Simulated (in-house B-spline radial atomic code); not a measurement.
Lr⁶⁺ (Z = 103, 97 electrons) in the configuration [Rn] 5f11 (high spin). All runs are scalar-relativistic, spin-polarised and spherical, computed with an in-house B-spline radial code (spin-free X2C). Hartree-Fock is the average over the configuration. Wanted, and plotted below: the eigenvalue (eV) of the 5f down orbital by 6 methods.

The deepest is Hartree-Fock (−102.4) and the shallowest revTPSS (−92.38), a spread of 10.1 eV. In order (eV): Hartree-Fock (−102.4), OLYP (−93.08), LDA (VWN5) (−92.83), BP86 (−92.60), SCAN (−92.43), revTPSS (−92.38). On the whole, exact exchange removes self-interaction and deepens occupied levels.

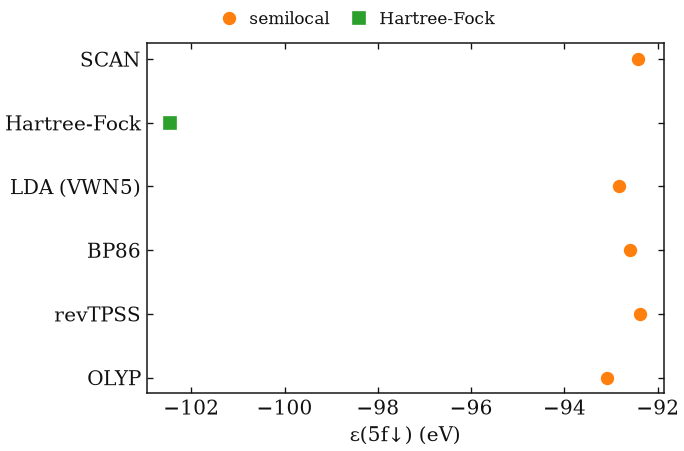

Timing: 6 timed runs behind this took 0.22 to 0.65 s of wall time each (median 0.35 s), on one thread (processor not recorded).
